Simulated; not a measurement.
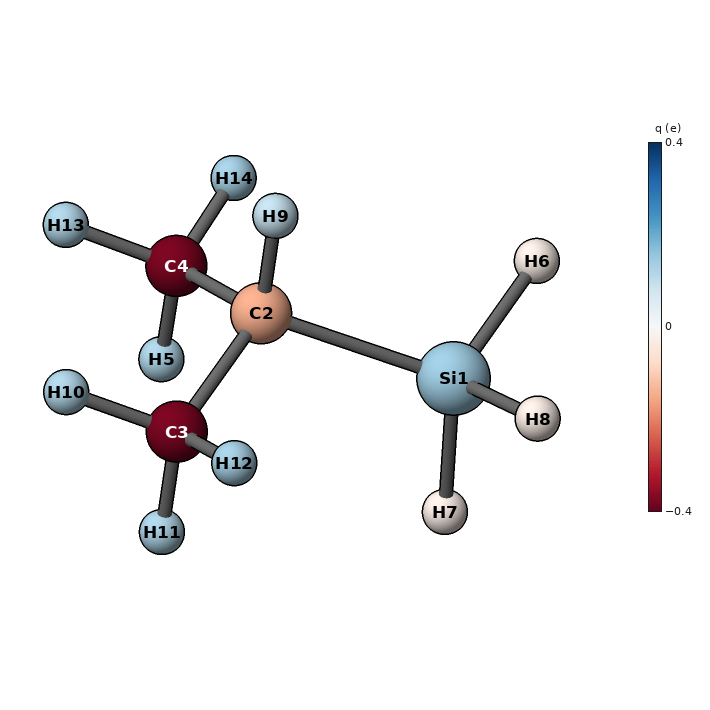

Atoms are coloured by their Mulliken charges. The computed structure is the end point of a PBE0-D4/def2-TZVP optimisation. Method: RKS PBE0-D4/def2-TZVP.

Give the Mulliken charges atom by atom.

| atom | value (e) |
| --- | --- |
| Si1 | 0.14 |
| C2 | −0.14 |
| C3 | −0.38 |
| C4 | −0.38 |
| H5 | 0.12 |
| H6 | −0.03 |
| H7 | −0.03 |
| H8 | −0.03 |
| H9 | 0.09 |
| H10 | 0.12 |
| H11 | 0.12 |
| H12 | 0.13 |
| H13 | 0.12 |
| H14 | 0.13 |

Mulliken values depend strongly on the basis set and can even reverse the polarity of a bond.

Timing: a run of the PBE0-D4/def2-TZVP vibrational analysis behind this (14 atoms in its input) needed 3.1 min (wall time) on 4 threads of Arm Neoverse V2. The host was shared, so the time is rough. The program was a development build.
